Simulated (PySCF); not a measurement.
# C5H8Si: core binding energies at several levels of theory

How much do the core binding energies of C5H8Si (`C[SiH]1C=CC=C1`) depend on the level of theory, and what does each level cost?

Programs: PySCF 2.14.0, with density-fitted response routines of our own. Each step states its level of theory. These are calculated values for one molecule in the gas phase, unless marked as measured. Atoms count from 0, in the outputs and in this text.

### Step 1. The starting structure

14 atoms, charge 0, multiplicity 1; geometry from: GFN2-xTB. The atoms were then displaced at random by about 0.01 Å, so the start is not that level's minimum.

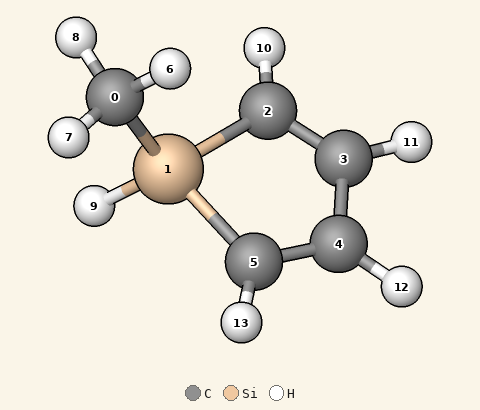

As it starts; carbon grey, silicon light orange, hydrogen white, atoms numbered.

### Step 2. Relaxing the molecule at PBE0-D3(BJ)/def2-SVP

What the job is given:

```
{"job": {"xc": "PBE0", "basis": "def2-SVP", "d3": "d3bj", "grid": 1, "shake": 0.01, "kind": "geom"}, "charge": 0, "multiplicity": 1}
C      2.237130    -0.183390     0.216470
Si     0.508130    -0.097510     1.047710
C     -0.596610     1.354440     0.513750
C     -1.643030     0.888160    -0.079650
C     -1.780700    -0.568290    -0.206680
C     -0.766090    -1.267100     0.304800
H      2.145560    -0.065970    -0.866090
H      2.728900    -1.092280     0.425570
H      2.851680     0.648840     0.592280
H      0.620160    -0.218650     2.519900
H     -0.417260     2.408170     0.673550
H     -2.464270     1.508750    -0.460740
H     -2.672880    -0.984640    -0.686570
H     -0.757880    -2.345620     0.277970
```

On the command line:

```console
$ OMP_NUM_THREADS=1 python probes_run.py task.json out
```

The driver reads the jobs from task.json and runs them one after another.

What it wrote:

```text
step   0  E = -484.22172316  max force = 0.067745
step   1  E = -484.22855652  max force = 0.016443
step   2  E = -484.22994077  max force = 0.004576
step   3  E = -484.23016701  max force = 0.003949
step   4  E = -484.23029213  max force = 0.001336
step   5  E = -484.23031475  max force = 0.001958
step   6  E = -484.23035226  max force = 0.000735
step   7  E = -484.23036231  max force = 0.000251
optimisation converged
```

Run time: 83 s. Hardware: 1 thread of Arm Neoverse V1, shared host; peak memory 0.49 GiB.

Step by step:

```
step  energy from step 0 (eV)  largest force component (eV/Å)
   0                   0.0000                          3.4836
   1                  -0.1859                          0.8455
   2                  -0.2236                          0.2353
   3                  -0.2298                          0.2031
   4                  -0.2332                          0.0687
   5                  -0.2338                          0.1007
   6                  -0.2348                          0.0378
   7                  -0.2351                          0.0129
```

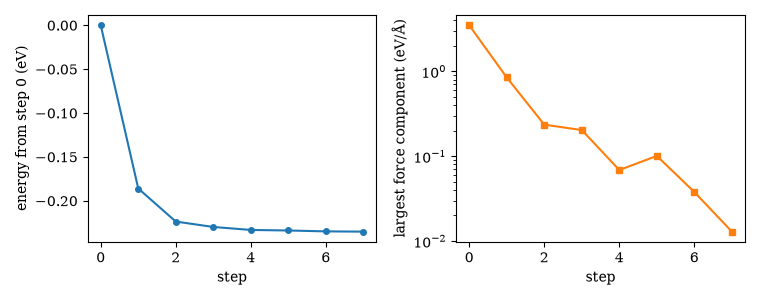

Energy and force, step by step.

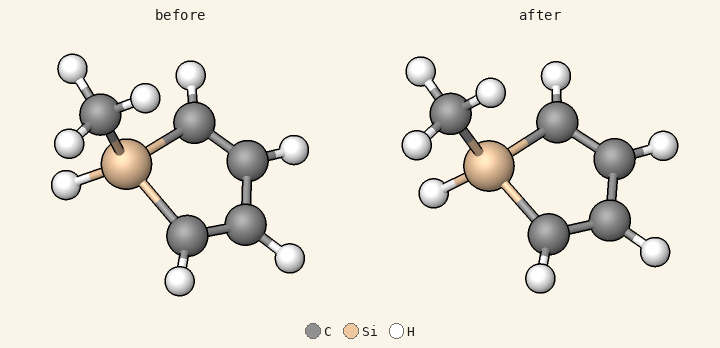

Before and after, at one scale.

Distances of close pairs at the start and the end, largest changes first:

```csv
bond,before (Å),after (Å),change (Å)
C2–C3,1.290,1.350,+0.060
C0–H7,1.054,1.101,+0.047
C0–Si1,1.920,1.878,-0.042
Si1–C2,1.901,1.877,-0.024
Si1–H9,1.481,1.498,+0.017
C4–C5,1.334,1.350,+0.016
C5–H13,1.079,1.092,+0.013
C3–C4,1.468,1.481,+0.013
```

The end geometry stands in the next job.

```
                         at the end point                value
  point group (found at 0.08 Å tolerance)                   Cs
rotational constants (GHz, main isotopes)  5.370, 2.467, 1.953
                        dipole moment (D)                 0.62
```

### Step 3. X-ray photoelectron lines: SCAN, X2C

What the job is given:

```
{"job": {"kind": "xps"}, "charge": 0, "multiplicity": 1}
C      2.190309    -0.066595     0.533638
Si     0.393384    -0.087533     1.078778
C     -0.638432     1.356682     0.467420
C     -1.628438     0.839161    -0.290721
C     -1.656504    -0.633631    -0.446589
C     -0.687470    -1.332917     0.181107
H      2.258543     0.065925    -0.556380
H      2.687500    -1.011716     0.801921
H      2.738971     0.755428     1.018805
H      0.321064    -0.246672     2.567034
H     -0.536296     2.430816     0.636417
H     -2.393607     1.448439    -0.785646
H     -2.443697    -1.097024    -1.052701
H     -0.628293    -2.422072     0.125815
```

Method: delta-SCF UKS SCAN, pcX-2 on the ionised atom, pcseg-1 elsewhere, spin-free X2C.

What it wrote:

```text
ground state, core basis on atom 0 (C), 159 functions
  cycle   1  E = -485.20347725  |g| = 5.74e-01
  cycle   2  E = -485.13660582  |g| = 7.45e-01
  cycle   3  E = -485.29132372  |g| = 9.31e-02
  cycle   4  E = -485.29276348  |g| = 6.33e-02
  cycle   5  E = -485.29387628  |g| = 1.29e-02
  cycle   6  E = -485.29392762  |g| = 2.46e-03
  cycle   7  E = -485.29392685  |g| = 1.10e-03
  cycle   8  E = -485.29392597  |g| = 6.86e-04
  cycle   9  E = -485.29392562  |g| = 2.24e-04
  E(ground) = -485.33538935 Eh
hole in C 1s of atom 0
  cycle   1  E = -474.06069787  |g| = 1.50e+00
  cycle   2  E = -473.38382332  |g| = 1.79e+00
  cycle   3  E = -474.56372573  |g| = 3.70e-01
  cycle   4  E = -474.57572048  |g| = 3.01e-01
  cycle   5  E = -474.62760151  |g| = 9.03e-02
  cycle   6  E = -474.63162936  |g| = 3.06e-02
  cycle   7  E = -474.63211391  |g| = 5.50e-03
  cycle   8  E = -474.63213622  |g| = 2.18e-03
  cycle   9  E = -474.63213915  |g| = 1.25e-03
  cycle  10  E = -474.63214046  |g| = 1.29e-03
  cycle  11  E = -474.63214147  |g| = 3.58e-04
  E(ion) = -474.67247934 Eh   <S^2> = 0.7672   hole on atom = 1.000   binding energy = 290.153 eV
ground state, core basis on atom 1 (Si), 170 functions
  cycle   1  E = -485.39168993  |g| = 2.87e-01
  cycle   2  E = -485.39161194  |g| = 4.28e-02
  cycle   3  E = -485.39098274  |g| = 5.81e-02
  cycle   4  E = -485.39179213  |g| = 2.04e-02
  cycle   5  E = -485.39190012  |g| = 2.97e-03
  cycle   6  E = -485.39190311  |g| = 3.77e-04
  E(ground) = -485.39161396 Eh
hole in Si 1s of atom 1
  cycle   1  E = -416.47925551  |g| = 4.35e+00
  cycle   2  E = -416.39933168  |g| = 2.23e+00
  cycle   3  E = -416.82657513  |g| = 1.06e+00
  cycle   4  E = -417.33260448  |g| = 5.87e-01
  cycle   5  E = -417.51664647  |g| = 2.23e-01
  cycle   6  E = -417.54375298  |g| = 3.35e-02
  cycle   7  E = -417.54423237  |g| = 1.64e-02
  cycle   8  E = -417.54437383  |g| = 5.97e-03
  cycle   9  E = -417.54439068  |g| = 2.32e-03
  cycle  10  E = -417.54439446  |g| = 1.11e-03
  cycle  11  E = -417.54439531  |g| = 3.90e-04
  E(ion) = -417.55212071 Eh   <S^2> = 0.7523   hole on atom = 1.000   binding energy = 1846.007 eV
hole in Si 2p of atom 1
  cycle   1  E = -481.13898472  |g| = 1.24e+00
  cycle   2  E = -480.83869318  |g| = 1.25e+00
  cycle   3  E = -481.32180561  |g| = 4.88e-01
  cycle   4  E = -481.43998480  |g| = 2.31e-01
  cycle   5  E = -481.46787505  |g| = 6.17e-02
  cycle   6  E = -481.46991662  |g| = 1.56e-02
  cycle   7  E = -481.47003675  |g| = 5.77e-03
  cycle   8  E = -481.47005317  |g| = 2.26e-03
  cycle   9  E = -481.47005303  |g| = 1.21e-03
  cycle  10  E = -481.47005563  |g| = 4.37e-04
  E(ion) = -481.48071825 Eh   <S^2> = 0.7521   hole on atom = 1.003   binding energy = 106.421 eV
  2p3/2 = 106.225 eV   2p1/2 = 106.848 eV
ground state, core basis on atom 2 (C), 159 functions
  cycle   1  E = -485.29610332  |g| = 6.22e-02
  cycle   2  E = -485.29589835  |g| = 3.99e-02
  cycle   3  E = -485.29584747  |g| = 4.12e-02
  cycle   4  E = -485.29629218  |g| = 1.03e-02
  cycle   5  E = -485.29632585  |g| = 9.89e-04
  cycle   6  E = -485.29632836  |g| = 6.50e-04
  cycle   7  E = -485.29632699  |g| = 1.10e-04
  E(ground) = -485.33787105 Eh
hole in C 1s of atom 2
  cycle   1  E = -474.06330804  |g| = 1.51e+00
  cycle   2  E = -472.82523135  |g| = 2.08e+00
  cycle   3  E = -474.48373581  |g| = 5.53e-01
  cycle   4  E = -474.52197890  |g| = 4.53e-01
  cycle   5  E = -474.65119333  |g| = 1.40e-01
  cycle   6  E = -474.66058681  |g| = 5.66e-02
  cycle   7  E = -474.66241199  |g| = 1.41e-02
  cycle   8  E = -474.66256248  |g| = 7.68e-03
  cycle   9  E = -474.66263090  |g| = 4.55e-03
  cycle  10  E = -474.66269330  |g| = 3.83e-03
  cycle  11  E = -474.66274208  |g| = 2.95e-03
  cycle  12  E = -474.66280160  |g| = 2.61e-03
  cycle  13  E = -474.66282807  |g| = 1.31e-03
  cycle  14  E = -474.66283409  |g| = 6.55e-04
  cycle  15  E = -474.66283638  |g| = 2.73e-04
  E(ion) = -474.70340887 Eh   <S^2> = 0.8303   hole on atom = 1.000   binding energy = 289.378 eV
ground state, core basis on atom 3 (C), 159 functions
  cycle   1  E = -485.29615372  |g| = 6.05e-02
  cycle   2  E = -485.29548713  |g| = 5.52e-02
  cycle   3  E = -485.29573881  |g| = 4.51e-02
  cycle   4  E = -485.29631603  |g| = 6.97e-03
  cycle   5  E = -485.29633115  |g| = 8.00e-04
  cycle   6  E = -485.29633048  |g| = 6.06e-04
  cycle   7  E = -485.29633077  |g| = 1.16e-04
  E(ground) = -485.33785901 Eh
hole in C 1s of atom 3
  cycle   1  E = -474.03823250  |g| = 1.51e+00
  cycle   2  E = -472.40555821  |g| = 2.22e+00
  cycle   3  E = -474.38349891  |g| = 6.07e-01
  cycle   4  E = -474.45312045  |g| = 5.19e-01
  cycle   5  E = -474.60725746  |g| = 1.73e-01
  cycle   6  E = -474.62185708  |g| = 6.89e-02
  cycle   7  E = -474.62471927  |g| = 2.17e-02
  cycle   8  E = -474.62510576  |g| = 1.37e-02
  cycle   9  E = -474.62536961  |g| = 9.11e-03
  cycle  10  E = -474.62563533  |g| = 8.43e-03
  cycle  11  E = -474.62595402  |g| = 7.12e-03
  cycle  12  E = -474.62631406  |g| = 4.29e-03
  cycle  13  E = -474.62633784  |g| = 2.49e-03
  cycle  14  E = -474.62634064  |g| = 1.77e-03
  cycle  15  E = -474.62634700  |g| = 7.70e-04
  cycle  16  E = -474.62634797  |g| = 5.48e-04
  cycle  17  E = -474.62634794  |g| = 2.16e-04
  E(ion) = -474.66621497 Eh   <S^2> = 0.9264   hole on atom = 1.000   binding energy = 290.390 eV
```

Run time: 49 s. Hardware: 1 thread of Arm Neoverse V1, shared host; peak memory 0.59 GiB.

The holes in one table. −ε is the ground-state orbital energy:

| hole | stands for | environment | ΔSCF (eV; 2p as the shell's mean) | −ε (eV) | ⟨S²⟩ |
| --- | --- | --- | --- | --- | --- |
| C1s on C0 | C0 | methyl carbon bonded to Si | 290.15 | 273.3 | 0.767 |
| Si1s on Si1 | Si1 | silicon bonded to 3 C, H, in a 5-membered ring | 1846.01 | 1793.0 | 0.752 |
| Si2p on Si1 | Si1 | silicon bonded to 3 C, H, in a 5-membered ring | 106.43 | 95.8 | 0.752 |
| C1s on C2 | C2, C5 | alkene CH | 289.38 | 273.3 | 0.830 |
| C1s on C3 | C3, C4 | alkene CH | 290.39 (doubtful) | 274.0 | 0.926 |

Each hole run stands for the others of its class of like atoms.

Doubtful: the ion did not converge, its hole moved, or its ⟨S²⟩ is well above 0.75. Rows just under that mark are hardly safer.

With the spin-orbit splitting: Si1 2p3/2 106.23, 2p1/2 106.85 eV. The table gives each 2p level as the mean over the whole 2p shell (two parts 2p3/2, one part 2p1/2), which differs a little from the single hole in the log.

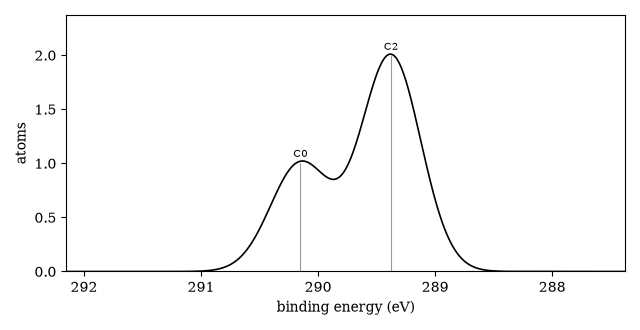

The C1s photoelectron lines, weighted by the number of atoms. Only 3 of the 5 C atoms are covered by sound results. Lines are broadened to a width of 0.60 eV (Gaussian).

### Step 4. X-ray photoelectron lines: B3LYP, X2C

Settings changed since step 3:

```diff
@@ -1,2 +1,2 @@
-{"job": {"kind": "xps"}, "charge": 0, "multiplicity": 1}
+{"job": {"kind": "xps", "xc": "B3LYP"}, "charge": 0, "multiplicity": 1}
 C      2.190309    -0.066595     0.533638
```

Level: delta-SCF UKS B3LYP, pcX-2 on the ionised atom, pcseg-1 elsewhere, spin-free X2C.

What it wrote:

```text
ground state, core basis on atom 0 (C), 159 functions
  cycle   1  E = -485.36942534  |g| = 4.84e-01
  cycle   2  E = -485.34010023  |g| = 5.83e-01
  cycle   3  E = -485.43072806  |g| = 7.54e-02
  cycle   4  E = -485.43175203  |g| = 4.62e-02
  cycle   5  E = -485.43232730  |g| = 6.36e-03
  cycle   6  E = -485.43233906  |g| = 1.05e-03
  cycle   7  E = -485.43234075  |g| = 3.98e-04
  E(ground) = -485.43212303 Eh
hole in C 1s of atom 0
  cycle   1  E = -474.20352757  |g| = 1.51e+00
  cycle   2  E = -473.74443135  |g| = 1.68e+00
  cycle   3  E = -474.73421123  |g| = 2.69e-01
  cycle   4  E = -474.75244551  |g| = 1.59e-01
  cycle   5  E = -474.76613223  |g| = 4.10e-02
  cycle   6  E = -474.76693815  |g| = 1.27e-02
  cycle   7  E = -474.76702791  |g| = 1.99e-03
  cycle   8  E = -474.76703252  |g| = 7.43e-04
  cycle   9  E = -474.76703235  |g| = 2.99e-04
  E(ion) = -474.76682305 Eh   <S^2> = 0.7597   hole on atom = 1.000   binding energy = 290.218 eV
ground state, core basis on atom 1 (Si), 170 functions
  cycle   1  E = -485.50237065  |g| = 1.64e-01
  cycle   2  E = -485.50243129  |g| = 3.84e-02
  cycle   3  E = -485.50238242  |g| = 3.10e-02
  cycle   4  E = -485.50255039  |g| = 1.49e-02
  cycle   5  E = -485.50260779  |g| = 1.28e-03
  cycle   6  E = -485.50260858  |g| = 2.04e-04
  E(ground) = -485.50221893 Eh
hole in Si 1s of atom 1
  cycle   1  E = -416.62830882  |g| = 4.39e+00
  cycle   2  E = -416.80369410  |g| = 2.09e+00
  cycle   3  E = -417.33320411  |g| = 8.03e-01
  cycle   4  E = -417.59902065  |g| = 4.39e-01
  cycle   5  E = -417.69925147  |g| = 1.55e-01
  cycle   6  E = -417.71147091  |g| = 1.61e-02
  cycle   7  E = -417.71157747  |g| = 8.37e-03
  cycle   8  E = -417.71161663  |g| = 7.21e-04
  cycle   9  E = -417.71161767  |g| = 3.28e-04
  E(ion) = -417.71129590 Eh   <S^2> = 0.7518   hole on atom = 1.000   binding energy = 1844.685 eV
hole in Si 2p of atom 1
  cycle   1  E = -481.25747184  |g| = 1.24e+00
  cycle   2  E = -481.13639655  |g| = 1.11e+00
  cycle   3  E = -481.52552307  |g| = 3.34e-01
  cycle   4  E = -481.57784717  |g| = 1.62e-01
  cycle   5  E = -481.59119296  |g| = 4.27e-02
  cycle   6  E = -481.59211132  |g| = 8.23e-03
  cycle   7  E = -481.59215015  |g| = 1.14e-03
  cycle   8  E = -481.59215083  |g| = 4.71e-04
  E(ion) = -481.59184993 Eh   <S^2> = 0.7521   hole on atom = 1.002   binding energy = 106.407 eV
  2p3/2 = 106.212 eV   2p1/2 = 106.831 eV
ground state, core basis on atom 2 (C), 159 functions
  cycle   1  E = -485.43417933  |g| = 4.54e-02
  cycle   2  E = -485.43404379  |g| = 3.06e-02
  cycle   3  E = -485.43412942  |g| = 2.56e-02
  cycle   4  E = -485.43430318  |g| = 5.09e-03
  cycle   5  E = -485.43430969  |g| = 5.95e-04
  cycle   6  E = -485.43430955  |g| = 1.11e-04
  E(ground) = -485.43397811 Eh
hole in C 1s of atom 2
  cycle   1  E = -474.20599580  |g| = 1.52e+00
  cycle   2  E = -473.22456116  |g| = 1.99e+00
  cycle   3  E = -474.69465668  |g| = 4.28e-01
  cycle   4  E = -474.73214097  |g| = 3.21e-01
  cycle   5  E = -474.79207525  |g| = 8.74e-02
  cycle   6  E = -474.79551543  |g| = 2.80e-02
  cycle   7  E = -474.79596494  |g| = 5.88e-03
  cycle   8  E = -474.79599666  |g| = 2.72e-03
  cycle   9  E = -474.79600707  |g| = 1.49e-03
  cycle  10  E = -474.79601583  |g| = 6.10e-04
  cycle  11  E = -474.79601653  |g| = 2.47e-04
  E(ion) = -474.79568367 Eh   <S^2> = 0.7741   hole on atom = 1.000   binding energy = 289.483 eV
ground state, core basis on atom 3 (C), 159 functions
  cycle   1  E = -485.43428490  |g| = 4.51e-02
  cycle   2  E = -485.43402099  |g| = 3.77e-02
  cycle   3  E = -485.43420463  |g| = 2.62e-02
  cycle   4  E = -485.43438384  |g| = 3.23e-03
  cycle   5  E = -485.43438759  |g| = 3.21e-04
  E(ground) = -485.43400656 Eh
hole in C 1s of atom 3
  cycle   1  E = -474.18114227  |g| = 1.52e+00
  cycle   2  E = -473.07633555  |g| = 2.05e+00
  cycle   3  E = -474.64642141  |g| = 4.41e-01
  cycle   4  E = -474.69064650  |g| = 3.42e-01
  cycle   5  E = -474.75404878  |g| = 8.16e-02
  cycle   6  E = -474.75697354  |g| = 2.59e-02
  cycle   7  E = -474.75737189  |g| = 6.68e-03
  cycle   8  E = -474.75742743  |g| = 4.11e-03
  cycle   9  E = -474.75745634  |g| = 2.43e-03
  cycle  10  E = -474.75748424  |g| = 1.68e-03
  cycle  11  E = -474.75749491  |g| = 6.05e-04
  cycle  12  E = -474.75749570  |g| = 2.90e-04
  E(ion) = -474.75717047 Eh   <S^2> = 0.7841   hole on atom = 1.000   binding energy = 290.532 eV
```

Wall time 53 s (1 thread of Arm Neoverse V1, shared host); peak memory 0.65 GiB.

The holes in one table. −ε is the ground-state orbital energy:

| hole | stands for | environment | ΔSCF (eV; 2p as the shell's mean) | −ε (eV) | ⟨S²⟩ |
| --- | --- | --- | --- | --- | --- |
| C1s on C0 | C0 | methyl carbon bonded to Si | 290.22 | 276.6 | 0.760 |
| Si1s on Si1 | Si1 | silicon bonded to 3 C, H, in a 5-membered ring | 1844.68 | 1802.5 | 0.752 |
| Si2p on Si1 | Si1 | silicon bonded to 3 C, H, in a 5-membered ring | 106.42 | 98.4 | 0.752 |
| C1s on C2 | C2, C5 | alkene CH | 289.48 | 276.6 | 0.774 |
| C1s on C3 | C3, C4 | alkene CH | 290.53 | 277.3 | 0.784 |

Each hole run stands for the others of its class of like atoms.

With the spin-orbit splitting: Si1 2p3/2 106.21, 2p1/2 106.83 eV. The table gives each 2p level as the mean over the whole 2p shell (two parts 2p3/2, one part 2p1/2), which differs a little from the single hole in the log.

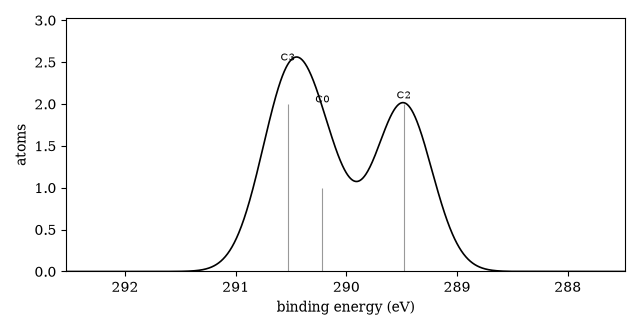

The C1s photoelectron lines, weighted by the number of atoms. Lines are broadened to a width of 0.60 eV (Gaussian).

(Continued in part 2 of 4.)
